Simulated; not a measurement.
AlH5N2O

Input

```
crystal:
  periodic: [false, false, false]
  atoms:
    - {symbol: Al, position_ang: [-0.406755, 0.052349, -0.504258]}
    - {symbol: N, position_ang: [1.070478, 0.335484, 0.702851]}
    - {symbol: N, position_ang: [-0.867554, -1.164270, 0.588490]}
    - {symbol: H, position_ang: [0.383211, -0.548720, 1.122250]}
    - {symbol: O, position_ang: [-0.517058, 1.025820, -1.885082]}
    - {symbol: H, position_ang: [2.011635, 0.056780, 0.460300]}
    - {symbol: H, position_ang: [1.115913, 1.150904, 1.298901]}
    - {symbol: H, position_ang: [-1.571483, -1.862800, 0.745799]}
    - {symbol: H, position_ang: [-1.218487, 0.954454, -2.529251]}
basis:
  gaussian: {orbitals: def2-TZVPP}
hamiltonian: {xc: pbe0, dispersion: d4}
output: {orbitals: {seedname: orbitals}}
```

Launched as:

```sh
dft run in.yaml --threads 4 --pin off --events-out ev --progress --plain --max-ram 9574MiB
```

A transition-state structure; geometry: PBE0-D4/def2-TZVP.

All numbers below come from RKS PBE0-D4/def2-TZVPP.

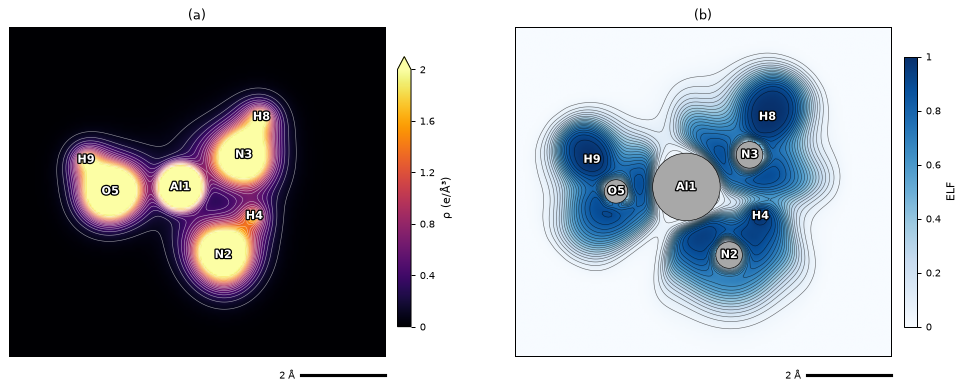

Figure 1. (a) electron density; (b) electron localisation function on the plane of atoms N2, Al1 and H4. Grey discs cover the atomic cores in the ELF map.

**What does the map show?**

Atoms in the plane: Al, N, H and O.
Al–O (1.69 Å): ρ is about 0.92 e/Å³ halfway; the ELF peaks at about 0.85 in the valence shell of O, 0.6 Å from its nucleus, and is about 0.45 at the midpoint.
Al–N (1.70 Å): ρ at the midpoint is about 0.95 e/Å³; the ELF peaks at about 0.85 in the valence shell of N, 0.6 Å from its nucleus, and is about 0.50 at the midpoint.
O–H (0.96 Å): ρ at the midpoint is about 3.8 e/Å³; the ELF climbs to about 1 towards the hydrogen, as it does in any bond to H; a covalent bond by its length.
Al–N (1.93 Å): ρ is about 0.63 e/Å³ halfway; the ELF peaks at about 0.90 in the valence shell of N, 0.7 Å from its nucleus, and is about 0.70 at the midpoint.
N–H (1.00 Å): ρ at the midpoint is about 2.9 e/Å³; the ELF climbs to about 1 towards the hydrogen (an ordinary covalent bond to hydrogen).
The ELF also peaks beside O5, away from the bonds: lone-pair regions.

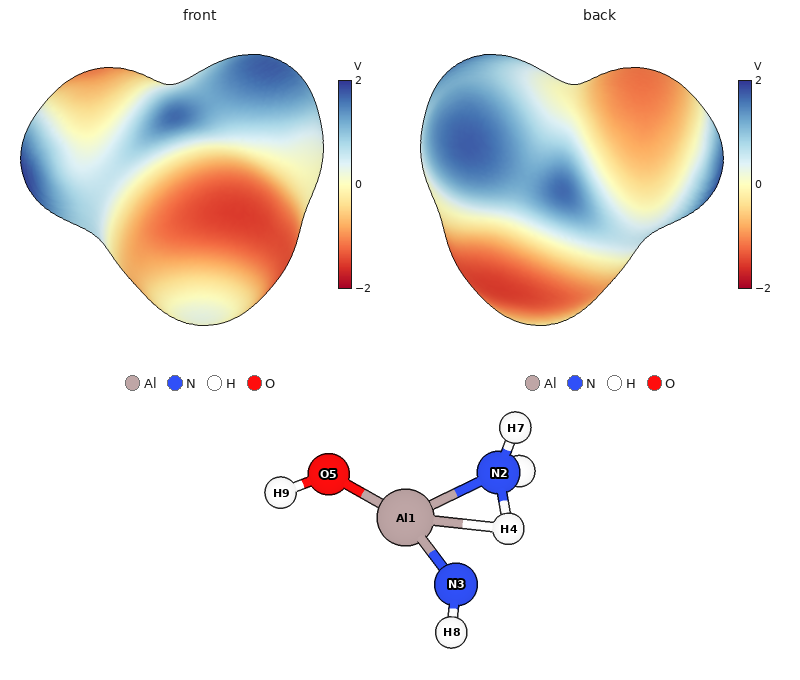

Figure 2. The electrostatic potential painted on the density surface at 0.001 e/bohr³, seen from the front and from behind; red is negative and blue positive. The bare structure is drawn below in the same view.

**Describe the electrostatic potential map.**

The most negative region (about −1.5 V) lies over N3, the most positive (about +1.9 V) over H9. N3 is a likely acceptor of a hydrogen bond.

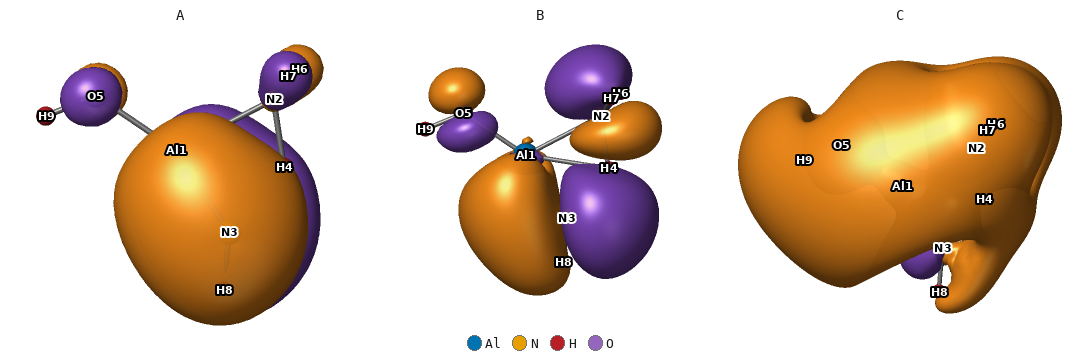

Figure 3. Three frontier orbitals at ±0.05 Å⁻³ᐟ² (orange and purple are the two phases), in no order.

**Order the three orbitals by energy and name them.**

B is the HOMO−1 (−6.27 eV). Its weight (Hirshfeld) is mainly on N3 (about 60 %), Al1 (about 15 %) and N2 (about 10 %). A is the HOMO (−5.91 eV). Its weight (Hirshfeld) is mainly on N3 (about 70 %) and Al1 (about 20 %). C is the LUMO (−0.49 eV). It lies mainly on Al1 (about 50 %), O5 (about 10 %), N3 (about 10 %), H9 (about 10 %) and N2 (about 5 %).

**What is the HOMO–LUMO gap?**

5.42 eV between the orbital energies.

Timing: the PBE0-D4/def2-TZVPP run behind this (9 atoms in its input) took 0.9 s (wall time) on 4 threads of AMD EPYC 9R45. The host was shared, so the time is rough. The program was a development build.
